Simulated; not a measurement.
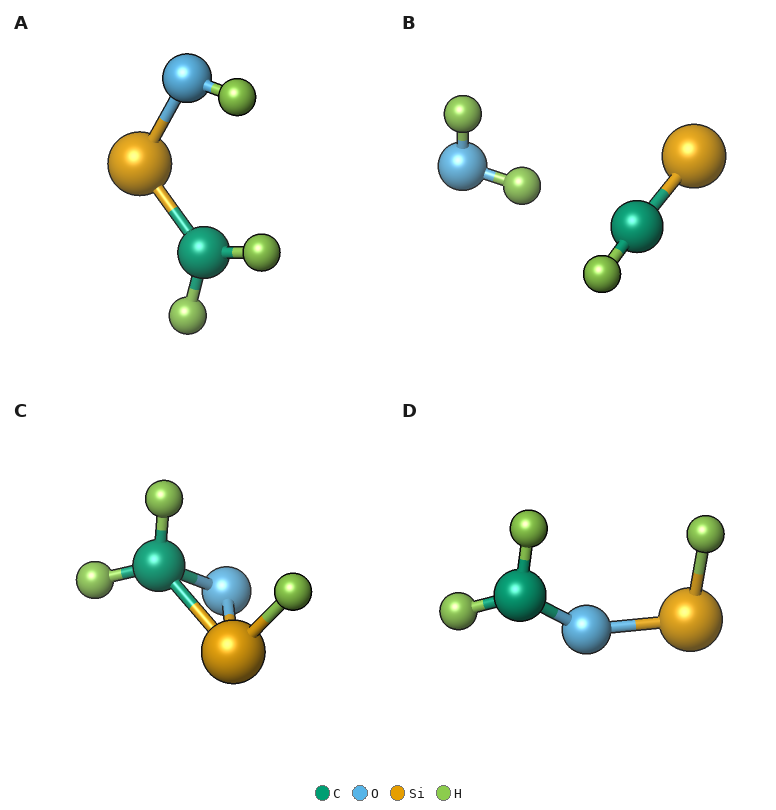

4 stationary structures of one formula. Charge −1, singlet. Geometries: PBE0-D4/def2-TZVPD. Electronic energies: RHF-CCSD(T) (frozen core)/def2-TZVPPD, without zero-point energy. No frequency run is at hand to confirm each as a minimum.

Question: Which is lowest in energy, and by how much?

Answer: A is lowest (Cs); C lies 0.947 eV above it (C1), B lies 1.630 eV above it (C1), D lies 2.392 eV above it (C1).

Timing: 4 timed runs behind this (CCSD(T)/def2-TZVPPD; inputs of 6 atoms) took 19 to 24 s of wall time each, on 2 threads of Arm Neoverse V2. The hosts were shared, so the times are rough. The program was a development build.
